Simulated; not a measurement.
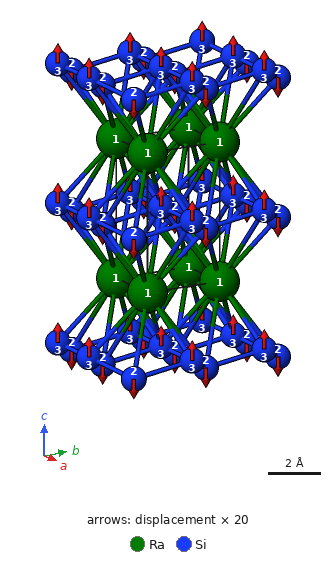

This is a relaxation of solid RaSi2 (built on the BaSi2-type type). The starting structure is drawn; red arrows show the displacements (the part carried along by the change of the cell is left out), magnified 20 times.

The picture is a ball-and-stick view of the cell of the calculation, seen slightly off an axis.

These are results of DFT PBE, scalar-relativistic, plane waves, PAW, not measurements. Set-up: plane-wave cutoff 600 eV; k-point mesh 10 × 10 × 6; occupations gaussian; smearing width 0.05 eV; no spin polarisation; cell relaxed at fixed volume; force threshold 0.01 eV/Å; at most 40 steps.

Question: Atoms of which element are displaced furthest, and by how much?

Answer: Silicon: up to 0.041 Å, against 0.000 Å for radium.

Question: What happened in the run?

Answer: The largest moves relative to the cell, 0.041 Å, are those of Si2 and Si3. Si3 goes along +c. Ra stays in place. The drawn cell changes at constant volume: a = b 4.133 → 4.096 Å (−0.9 %), c 5.507 → 5.607 Å (+1.8 %). Among the contacts that change: Ra1–Si2 3.886 → 3.950 Å, Ra1–Si2 (another image) 3.413 → 3.401 Å, Si2–Si3 2.467 → 2.472 Å. The space group stays P-3m1 (No. 164). Over 2 accepted moves (3 points after the start) the energy falls by 2.3 meV per atom. Largest force component: 0.065 eV/Å at the start, 0.0063 eV/Å at the end. Pressure: −0.17 GPa at the start and 0.10 GPa at the end. The SCF was repeated once at an unchanged geometry on a basis and grid sized afresh for the cell, which shifted the energy by less than 0.05 meV per atom at most.

Cost: the PBE fixed-volume relaxation behind this (3 atoms in its input) needed 28 s on 2 threads (processor not recorded). Launch command: `dft run input.yaml --threads 2 --pin off --max-ram 3072MiB --backend cpu --events-out ev --progress --plain --runs-dir out`. The program was a development build.
